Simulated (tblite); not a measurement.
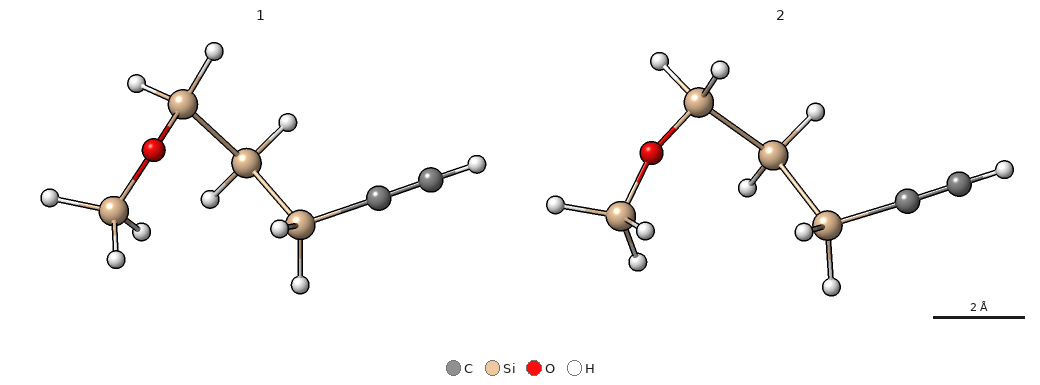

Two geometries of C2H10OSi4, drawn at one scale. One is the start of a relaxation, the other its converged end. Style: ball-and-stick. Shown at a tilt.

Method: GFN2-xTB geometry optimisation, gas phase (tblite 0.8.0). 

**Which of the two is the end point?**

Structure 2 is the relaxed one. Over 80 geometry steps the energy falls by 85.6 kJ/mol. The largest move after the best rigid fit is that of the O atom, 1.00 Å. Largest moves by element: O 1.00 Å, H 0.95 Å, Si 0.34 Å, C 0.22 Å. Some distances before and after: Si–Si 2.871 → 3.206 Å, Si–Si 2.208 → 2.328 Å, O–Si 1.707 → 1.612 Å, O–Si 1.705 → 1.630 Å. Bond angles that change, for instance: Si–O–Si 114.6° → 163.1°, Si–Si–H 104.6° → 118.5°, O–Si–H 112.8° → 103.2°. Among other motions, groups turn about O–Si by about 80°, O–Si by about 70°, Si–Si by about 20°. Cost: 0.81 s on 1 thread of Arm Neoverse V1, on a shared host.
